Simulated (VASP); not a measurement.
# Density of states by layer: Au(110)

A slab of 6 layers with Au(110) faces, not relaxed. Calculated in VASP with the PBE functional (a plane-wave cutoff of 300 eV and 12 × 18 × 1 k-points). The map gives each layer's density of states an atom. Energies come in steps of 0.2 eV.

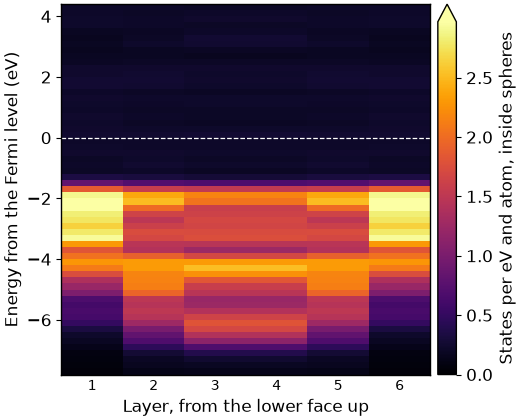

The filled d states are spread less widely at the surface: their standard deviation is 1.1 eV there and 1.5 eV in the middle. The centre of the filled d band lies 0.8 eV higher in the outermost layers. Real Au(110) surfaces reconstruct, so theirs may differ. Spin–orbit coupling is left out.

Cost of the run (VASP, SCF, bands and DOS, PBE, Au, 6 atoms, k-mesh 12×18×1, cutoff 300 eV): 98 s of wall time on 2 MPI ranks of Intel Xeon 6975P-C (Granite Rapids), shared host.
